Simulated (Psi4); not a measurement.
# B2PLYP/6-311G(d,p) (density fitting, density fitting for correlation, sweep point 6) run of C2HFN− (SMILES N#C[CH-]F)

Aim: the energy change on altering one bond length of C2HFN− at B2PLYP/6-311G** (density fitting, density fitting for correlation, sweep point 6), from 2 runs. 

Program for the calculation: Psi4 1.11.

## Step 1: The structure to begin with

C2HFN−: 5 atoms, total charge -1, spin state singlet. SMILES: `N#C[CH-]F`. The coordinates come from a GFN2-xTB relaxation.

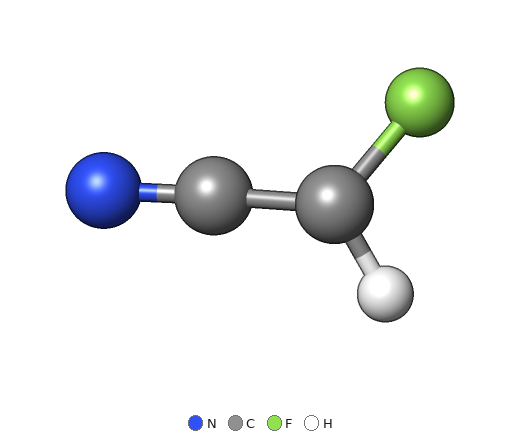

The structure, seen from a chosen angle (nitrogen blue, carbon grey, fluorine green, hydrogen white).

## Step 2: A single-point energy at B2PLYP/6-311G(d,p) (density fitting, density fitting for correlation, sweep point 6)

Input file c2hfn.inp:

```
memory 1600 mb

molecule {
  -1 1
  N     -1.23514389    -2.06590529     2.92387875
  C     -0.50442459    -0.88554456     1.19332425
  C      0.62986461     0.74944648    -0.43879441
  F     -1.04159814     2.19177995    -2.04751826
  H      2.15130201     0.01024232    -1.63089034
  units au
  symmetry c1
}

set basis 6-311G**
set puream true
set scf_type df
set dft_radial_points 99
set dft_spherical_points 590
set num_frozen_docc 4

energy('b2plyp')
```

The run is started by

```console
$ psi4 -n 1 c2hfn.inp c2hfn.out
```

c2hfn.out:

```text
[...]
  Running in c1 symmetry.
[...]
  Nuclear repulsion =   90.997173911360036
[...]
  Multiplicity = 1
[...]
  Nalpha       = 15
  Nbeta        = 15
[...]
    Number of basis functions: 78
[...]
   @DF-RKS iter   1:  -230.85038323333819   -7.69641e-01   7.45325e-03 ADIIS/DIIS
[...]
   @DF-RKS iter  10:  -231.01303365749928   -1.11483e-08   3.50571e-07 DIIS
[...]
    Orbital Energies [Eh]
    ---------------------
    Doubly Occupied:
       1A    -25.098678     2A    -14.584712     3A    -10.425982
       4A    -10.418752     5A     -1.109182     6A     -0.795573
       7A     -0.598658     8A     -0.381413     9A     -0.337727
      10A     -0.295798    11A     -0.242067    12A     -0.214873
      13A     -0.187584    14A     -0.160256    15A     -0.007234
[...]
  @DF-RKS Final Energy:  -231.01303365749928
   => Energetics <=
    Nuclear Repulsion Energy =             90.9971739113600364
    One-Electron Energy =                -504.3750872099577691
    Two-Electron Energy =                 196.1615898889966445
    DFT Exchange-Correlation Energy =     -13.7967102478982060
    Empirical Dispersion Energy =           0.0000000000000000
    VV10 Nonlocal Energy =                  0.0000000000000000
    Total Energy =                       -231.0130336574992782
[...]
 Multipole Moments:
 ------------------------------------------------------------------------------------
     Multipole            Electronic (a.u.)      Nuclear  (a.u.)        Total (a.u.)
 ------------------------------------------------------------------------------------
 L = 1.  Multiply by 2.5417464519 to convert [e a0] to [Debye]
 Dipole X            :         -1.4406163            1.5864210            0.1458047
 Dipole Y            :          1.3435343           -1.0849946            0.2585397
 Dipole Z            :         -1.1546675            0.2093241           -0.9453434
 Magnitude           :                                                    0.9908461
[...]
```

It took 6.3 s on 1 thread of Intel Xeon Platinum 8488C (Sapphire Rapids), shared host; peak memory 0.74 GiB.

## Step 3: The distorted shape

Input file calc.dat:

```
memory 1600 MB

molecule molecule1 {
  -1 1
  N     -1.99587015    -1.69629943     3.51993238
  C     -1.26515085    -0.51593870     1.78937789
  C     -0.13086164     1.11905235     0.15725923
  F     -1.80232440     2.56138581    -1.45146462
  H      2.15130201     0.01024232    -1.63089034
  units au
  symmetry c1
}

set globals {
  basis                6-311G**
  puream               true
  scf_type             df
  dft_radial_points    99
  dft_spherical_points 590
  num_frozen_docc      4
}

energy("b2plyp")
```

The run is started by

```console
$ psi4 calc.dat calc.out -n 1
```

calc.out:

```text
[...]
  Running in c1 symmetry.
[...]
  Nuclear repulsion =   89.220645314056526
[...]
  Multiplicity = 1
[...]
  Nalpha       = 15
  Nbeta        = 15
[...]
    Number of basis functions: 78
[...]
   @DF-RKS iter   1:  -230.70749072059240   -7.97893e-01   8.16056e-03 ADIIS/DIIS
[...]
   @DF-RKS iter  11:  -230.93665508457494   -1.94713e-08   3.59668e-07 DIIS
[...]
    Orbital Energies [Eh]
    ---------------------
    Doubly Occupied:
       1A    -25.126619     2A    -14.609193     3A    -10.484308
       4A    -10.440314     5A     -1.132251     6A     -0.816391
       7A     -0.605060     8A     -0.389102     9A     -0.323429
      10A     -0.316742    11A     -0.245229    12A     -0.211908
      13A     -0.201971    14A     -0.157534    15A     -0.024300
[...]
  @DF-RKS Final Energy:  -230.93665508457494
   => Energetics <=
    Nuclear Repulsion Energy =             89.2206453140565259
    One-Electron Energy =                -500.2677475818152857
    Two-Electron Energy =                 193.8345689844408071
    DFT Exchange-Correlation Energy =     -13.7241218012569917
    Empirical Dispersion Energy =           0.0000000000000000
    VV10 Nonlocal Energy =                  0.0000000000000000
    Total Energy =                       -230.9366550845749373
[...]
 Multipole Moments:
 ------------------------------------------------------------------------------------
     Multipole            Electronic (a.u.)      Nuclear  (a.u.)        Total (a.u.)
 ------------------------------------------------------------------------------------
 L = 1.  Multiply by 2.5417464519 to convert [e a0] to [Debye]
 Dipole X            :         -2.3409721            1.9638693           -0.3771028
 Dipole Y            :          1.5994857           -1.2683813            0.3311044
 Dipole Z            :         -0.4701855           -0.0864188           -0.5566044
 Magnitude           :                                                    0.7494298
[...]
```

Run time: 6.6 s. Hardware: 1 thread of Intel Xeon Platinum 8488C (Sapphire Rapids), shared host; peak memory 0.72 GiB.

## Step 4: Results

At B2PLYP/6-311G** (density fitting, density fitting for correlation, sweep point 6), 4 core orbitals frozen:

| quantity | value |
| --- | --- |
| first shape: total energy | -231.22696 Eh |
| first shape: HOMO energy (SCF part's orbitals) | -0.20 eV |
| first shape: LUMO energy (SCF part's orbitals) | 7.61 eV |
| first shape: HOMO–LUMO gap (to an unbound level, set by the basis) | 7.80 eV |
| distorted shape: total energy | -231.15609 Eh |
| distorted shape: HOMO energy (SCF part's orbitals) | -0.66 eV |
| distorted shape: LUMO energy (SCF part's orbitals) | 5.69 eV |
| distorted shape: HOMO–LUMO gap (to an unbound level, set by the basis) | 6.35 eV |
| energy change with the C3–H5 bond stretched from 1.095 to 1.643 Å | 1.928 eV |

With the C3–H5 bond stretched from 1.095 to 1.643 Å the energy rises by 1.93 eV (186 kJ/mol). The first shape isn't relaxed at this level, so the change isn't measured from a minimum.
